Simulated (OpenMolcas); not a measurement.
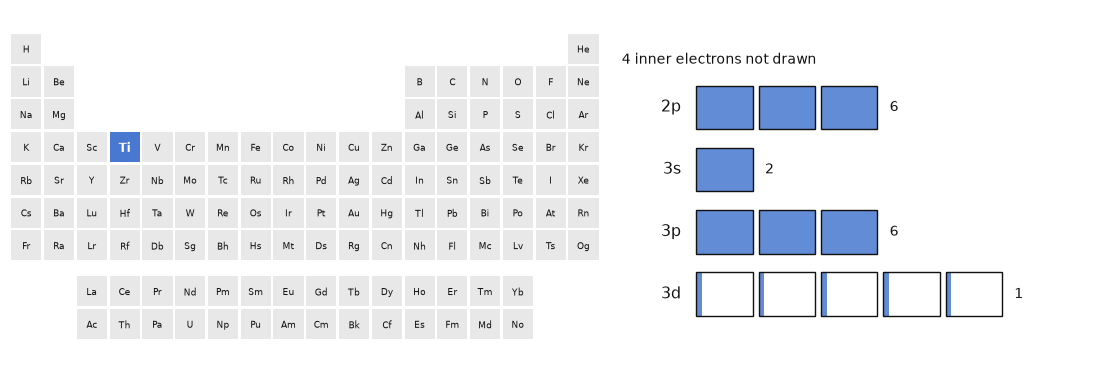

Fig. 1: Left, the place of titanium in the periodic table; right, the outer shells of the leading configuration of the lowest level: a box for each of the 2l + 1 orbitals, shaded by the share of the shell that is filled, with the electron count at the right.

## Ti³⁺ complex: multiconfigurational calculation

Ti³⁺ with 6 ligands (F; octahedron, 1.98 Å), embedded in K2NaGaF6 by model potentials and point charges, whose field is part of the energies. Computed at this level: state-averaged CASSCF, active space 1 electron in the shell 3d, basis ANO-RCC-VTZP on the metal and ANO-RCC-VDZP on the ligands, DKH2 scalar Hamiltonian, spin-orbit coupling by RASSI with atomic mean-field integrals (OpenMolcas).

**The input**
```
&GATEWAY
Basis set
Ti.ANO-RCC-VTZP.
Ti1 0.0 0.0 0.0 Angstrom
End of basis
Basis set
F.ANO-RCC-VDZP.
L1 1.980000 0.000000 0.000000 Angstrom
L2 0.000000 1.980000 0.000000 Angstrom
L3 0.000000 0.000000 1.980000 Angstrom
End of basis
Basis set
Na.EMB-AIMP.Barandiaran.6s3p.1s1p.ECP.K2NaGaF6.
PseudoCharge
* 3 symmetry-unique lattice sites within 7.6 angstrom
End of basis
Basis set
K.EMB-AIMP.Barandiaran.0s.0s.ECP.K2NaGaF6.
PseudoCharge
* 16 symmetry-unique lattice sites within 7.6 angstrom
End of basis
Basis set
Na.EMB-AIMP.Barandiaran.0s.0s.ECP.K2NaGaF6.
PseudoCharge
* 4 symmetry-unique lattice sites within 7.6 angstrom
End of basis
Basis set
F.EMB-AIMP.Barandiaran.0s.0s.ECP.K2NaGaF6.
PseudoCharge
* 39 symmetry-unique lattice sites within 7.6 angstrom
End of basis
Basis set
Ga.EMB-AIMP.Barandiaran.0s.0s.ECP.K2NaGaF6.
PseudoCharge
* 6 symmetry-unique lattice sites within 7.6 angstrom
End of basis
Symmetry
XYZ
AngMom=0.0 0.0 0.0
AMFI
RICD
XField
1521 Angstrom 0
* Evjen-weighted lattice charges
&SEWARD
&RASSCF
FileOrb=start.orb
Symmetry=1
Spin=2
nActEl=1 0 0
Inactive=18 21
Ras2=5 0
CIRoot=5 5 1
SDav=5
CIMx=300
Iter=150 100
PrWF=0.3
OrbListing=Nothing
MaxOrb=0
LevShft=1.0
>>> COPY $Project.JobIph JOB001
&RASSI
NrOfJobIphs=1 5
1 2 3 4 5
IphNames
JOB001
EJob
SpinOrbit
DIPRint=1.0
SOCoupling=1000.0
Subsets=2
Property=9
'ANGMOM' 1 'ANGMOM' 2 'ANGMOM' 3 'MLTPL  1' 1 'MLTPL  1' 2 'MLTPL  1' 3
'AMFI' 1 'AMFI' 2 'AMFI' 3
SOProperty=3
'ANGMOM' 1 'ANGMOM' 2 'ANGMOM' 3
```

The file start.orb holds starting orbitals from an earlier step. A driver script formed the levels outside the program, from RASSI's spin-orbit matrix and the active-space energies, averaged over the components of each term or state.

Hardware: 1 thread of Arm Neoverse V2, 24 GiB of memory available, shared host.

Command:
```bash
OMP_NUM_THREADS=1 MOLCAS_MEM=2457 MOLCAS_PROJECT=a pymolcas a.inp > a.log  # once for each step of the input, in one work folder
```

**Output (extracts)**
```
--- SEWARD ---
Basis set label: TI.ANO-RCC...6S5P3D2F1G.

      Electronic valence basis set:
      ------------------
      Associated Effective Charge  22.000000 au
      Associated Actual Charge     22.000000 au
      Nuclear Model: Point charge

      Shell  nPrim  nBasis  Cartesian Spherical Contaminant
         s      21       6        X
         p      15       5        X
         d      10       3                 X
         f       6       2                 X
         g       4       1                 X
                  Relativistic Douglas-Kroll-Hess integrals:
                    - DKH order of Hamiltonian: 2
                    - DKH order of Properties : 0
                  Atomic mean-field integrals
--- RASSCF ---
Wave function specifications:
      -----------------------------

      Number of closed shell electrons          78
      Number of electrons in active shells       1
      Max number of holes in RAS1 space          0
      Max nr of electrons in RAS3 space          0
      Number of inactive orbitals               39
      Number of active orbitals                  5
      Number of secondary orbitals             123
      Spin quantum number                      0.5
      State symmetry                             1
Orbital specifications:
      -----------------------

      Symmetry species                           1   2
                                                ag  au
      Frozen orbitals                            0   0
      Inactive orbitals                         18  21
      Active orbitals                            5   0
      RAS1 orbitals                              0   0
      RAS2 orbitals                              5   0
      RAS3 orbitals                              0   0
      Secondary orbitals                        61  62
      Deleted orbitals                           0   0
      Number of basis functions                 84  83
      Number of CSFs                             5
      Number of root(s) required                 5
      Iter CI   SX   CI       RASSCF       Energy    max ROT     max BLB   max BLB  Level Ln srch  Step   QN
          iter iter root      energy       change     param      element    value   shift minimum  type update
 Nr of preliminary CI iterations:   1
      Total energies have been shifted. Add                -1000.00 au
        1   1   12    0  -450.51929831    0.00E+00  -1.15E-01*   8  49 1 -2.97E-01*  0.68   0.00    SX    NO
        2   1   12    0  -451.32821937   -8.09E-01* -5.70E-02   18  21 1  1.35E-01*  0.67   0.00    SX    NO
        3   1   11    0  -451.41053168   -8.23E-02* -2.19E-02   18  21 1  6.16E-02*  0.74   0.00    SX    NO
        4   1   11    0  -451.42478963   -1.43E-02* -1.18E-02   18  21 1  3.36E-02*  0.75   0.00    SX    NO
        5   1   10    0  -451.42834819   -3.56E-03* -1.19E-02   18  21 1  1.81E-02*  0.76   2.07    LS   YES
        6   1   10    0  -451.42965690   -1.31E-03*  3.96E-03   18  81 1 -2.83E-03*  0.77   1.06    QN   YES
        7   1    9    0  -451.42977036   -1.13E-04*  1.79E-03    9  46 2 -1.13E-03*  0.77   1.46    LS   YES
        8   1    9    0  -451.42978261   -1.22E-05*  5.12E-04    4  32 2 -1.72E-03*  0.77   1.00    QN   YES
        9   1    8    0  -451.42979136   -8.75E-06*  1.40E-04   13  20 1  2.37E-04*  0.77   1.16    QN   YES
       10   1    7    0  -451.42979221   -8.48E-07* -8.79E-05   13  20 1  1.30E-04*  0.77   1.45    QN   YES
       11   1    6    0  -451.42979242   -2.16E-07* -3.56E-05    5  33 2  5.72E-05   0.77   1.26    QN   YES
       12   1    6    0  -451.42979246   -3.45E-08* -1.64E-05    9  73 2 -2.28E-05   0.77   1.30    QN   YES
       13   1    5    0  -451.42979246   -5.25E-09   3.49E-06    6  24 1  6.91E-06   0.77   2.50    QN   YES
      Convergence after 13 iterations
       14   1    5    0  -451.42979246   -5.44E-10   3.49E-06    6  24 1  3.17E-06   0.77   2.50    QN   YES
      Natural orbitals and occupation numbers for root  1
      sym 1:   1.000000  -0.000000  -0.000000  -0.000000  -0.000000
      Natural orbitals and occupation numbers for root  2
      sym 1:   1.000000   0.000000  -0.000000   0.000000   0.000000
      Natural orbitals and occupation numbers for root  3
      sym 1:   0.000000   1.000000   0.000000   0.000000   0.000000
::    RASSCF root number  1 Total energy:  -1451.46061535
::    RASSCF root number  2 Total energy:  -1451.46061535
::    RASSCF root number  3 Total energy:  -1451.46061535
::    RASSCF root number  4 Total energy:  -1451.38355813
::    RASSCF root number  5 Total energy:  -1451.38355813
--- RASSI ---
SPIN-FREE ENERGIES:
  (Shifted by EMIN (a.u.) =      -1451.4606153516)

 SF State       Relative EMIN(au)   Rel lowest level(eV)    D:o, cm**(-1)

     1             0.0000000000        0.0000000000              0.0000
     2             0.0000000000        0.0000000000              0.0000
     3             0.0000000000        0.0000000000              0.0000
     4             0.0770572212        2.0968338082          16912.1052
     5             0.0770572212        2.0968338082          16912.1052
     Dipole printing threshold changed to   1.00000000E+00
Eigenvalues of complex Hamiltonian:
   -----------------------------------
  (Shifted by EMIN (a.u.) =      -1451.4606153516)

 SO State       Relative EMIN(au)   Rel lowest level(eV)    D:o, cm**(-1)

     1            -0.0003330822        0.0000000000              0.0000
     2            -0.0003330822        0.0000000000              0.0000
     3            -0.0003330822        0.0000000000              0.0000
     4            -0.0003330822        0.0000000000              0.0000
     5             0.0006516287        0.0267953479            216.1191
     6             0.0006516287        0.0267953479            216.1191
     7             0.0770644890        2.1060952034          16986.8034
     8             0.0770644890        2.1060952034          16986.8034
     9             0.0770644890        2.1060952034          16986.8034
    10             0.0770644890        2.1060952034          16986.8034
Weights of the five most important spin-orbit-free states for each spin-orbit state.

 SO State  Total energy (au)           Spin-free states, spin, and weights
 -------------------------------------------------------------------------------------------------------
    1        -0.000333       3 0.5  0.6394    1 0.5  0.2124    2 0.5  0.1481    5 0.5  0.0001    4 0.5  0.0000
    2        -0.000333       2 0.5  0.5960    1 0.5  0.3621    3 0.5  0.0418    4 0.5  0.0001    5 0.5  0.0000
    3        -0.000333       3 0.5  0.6518    1 0.5  0.2548    2 0.5  0.0933    5 0.5  0.0001    4 0.5  0.0000
    4        -0.000333       1 0.5  0.5040    2 0.5  0.4958    3 0.5  0.0001    4 0.5  0.0001    5 0.5  0.0000
    5         0.000652       2 0.5  0.3333    1 0.5  0.3333    3 0.5  0.3333    5 0.5  0.0000    4 0.5  0.0000
    6         0.000652       3 0.5  0.3333    2 0.5  0.3333    1 0.5  0.3333    5 0.5  0.0000    4 0.5  0.0000
    7         0.077064       5 0.5  0.9999    3 0.5  0.0001    2 0.5  0.0000    1 0.5  0.0000    4 0.5  0.0000
    8         0.077064       5 0.5  0.9999    3 0.5  0.0001    2 0.5  0.0000    1 0.5  0.0000    4 0.5  0.0000
    9         0.077064       4 0.5  0.9999    1 0.5  0.0001    2 0.5  0.0000    3 0.5  0.0000    5 0.5  0.0000
   10         0.077064       4 0.5  0.9999    1 0.5  0.0001    2 0.5  0.0000    3 0.5  0.0000    5 0.5  0.0000
 -------------------------------------------------------------------------------------------------------
```

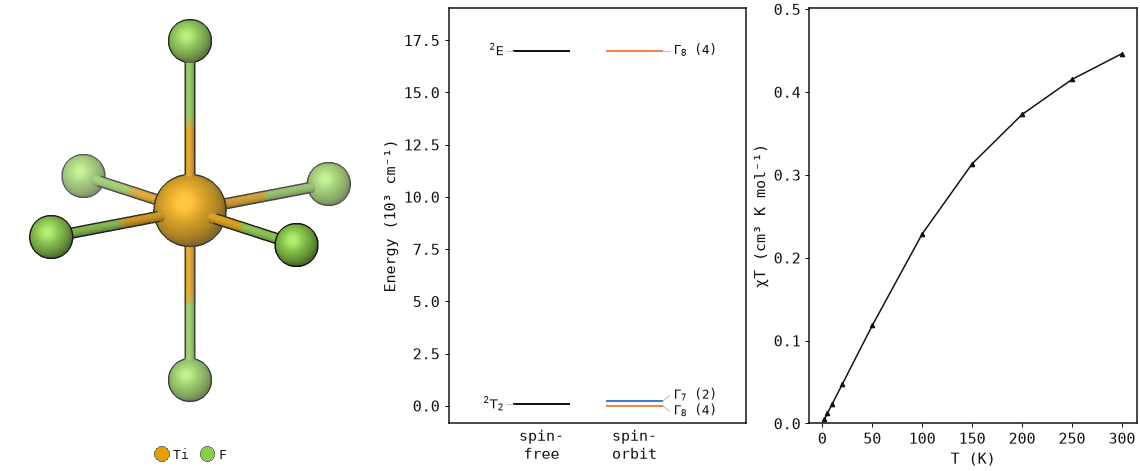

Fig. 2: Ti³⁺ (3d) as a dopant in K₂NaGaF₆, a cluster with its 6 nearest F⁻ at 1.980 Å (octahedron) embedded in model potentials and point charges; the geometry was set, not optimised, and its levels and susceptibility. Labels give the representation in O, Td, D4 or D3 as the site allows (double group for half-integer spin) where it could be assigned and, in brackets, the degeneracy; spin-free states, where drawn, share the zero of the spin-orbit levels. Powder susceptibility by Van Vleck's formula. The ground level is Γ₈, 4-fold degenerate, 100 % from states of spin multiplicity 2. The next level lies at 216 cm⁻¹ (Γ₇). The lowest spin-free state is ²T₂; of the same spin there follows at 16,900 cm⁻¹ (²E) above it. A ligand-field fit to the spin-free states gives |10Dq| = 16,900 cm⁻¹. χT is close to 0 cm³ K mol⁻¹ at 2 K and 0.446 at 300 K, an effective moment of 1.89 μB. The active orbitals hold 89 to 95 % metal character (Löwdin), and the Mulliken charge of the metal is +2.25.

**Summary**

```
                                 quantity                value
                                  outcome            converged
      energy of the lowest spin-free term  −1451.46062 hartree
    energy of the lowest spin-orbit level  −1451.46095 hartree
largest spread among components of a term             0.0 cm⁻¹
                                wall time                 10 s
                              peak memory              0.2 GiB
```

**Notes**

Limits: the geometry is set by hand, with no relaxation.
